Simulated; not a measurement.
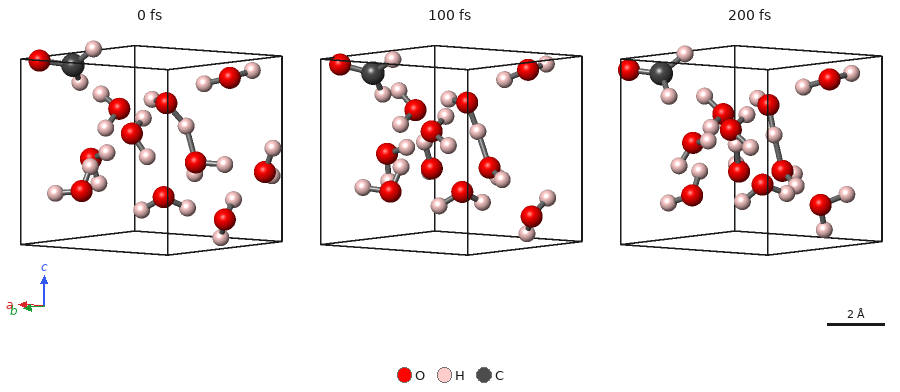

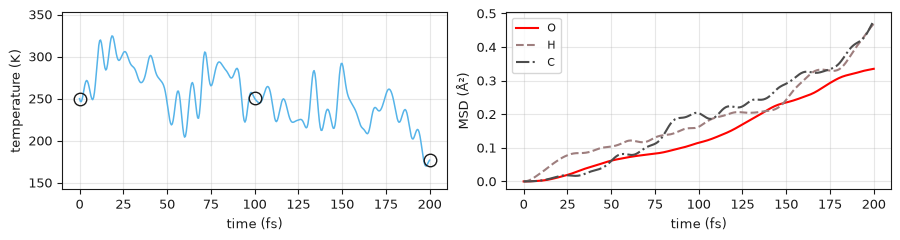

A Born-Oppenheimer molecular dynamics run of a periodic cell with 10 H2O + 1 H2CO at 1.208 g/cm³, 200 fs long. It starts from the last geometry of an earlier run, with fresh velocities. Frames and the history of the run. Style: ball-and-stick. Shown: the simulation cell, from a free direction. Atoms that leave the cell re-enter on the other side.

All numbers below come from DFT LDA, scalar-relativistic, plane waves, PAW. Set-up: plane-wave cutoff 420 eV; k-point mesh 1 × 1 × 1; Fermi-Dirac smearing 0.05 eV; low-accuracy preset; Nosé-Hoover thermostat (NVT); set temperature 250 K; time step 0.5 fs; H given the mass 2.014 u; thermostat time 50.0 fs.

> Describe the run.

Root-mean-square distances from the starting positions over the second half, with the common drift of all atoms taken out: C 0.54 Å, H 0.52 Å, O 0.48 Å. The heavy atoms stay within a fraction of a molecule's size of their starting places; so short a run doesn't tell a liquid from a solid. The mean temperature in the second half is 233 K (standard deviation 23 K). The potential energy is still drifting at the end, so the run hasn't reached equilibrium. The potential energy in the second half lies on average 21.3 meV per atom below the first frame.

Limits of the set-up: the program's low-accuracy preset was used; masses were changed (H 2.014 u), which shifts the vibrations; the periodic images lie only 6.6 Å apart, so the values are limited by the cell's size.

Time and hardware: the LDA dynamics run behind this (34 atoms in its input) took 5.4 min of wall time on one thread of Arm Neoverse V2, with a peak memory of 0.33 GiB. Launch command: `dft run input.yaml --threads 1 --pin off --max-ram 3072MiB --backend cpu --events-out ev --progress --plain --runs-dir out`. The host was shared with other jobs. The program was a development build.
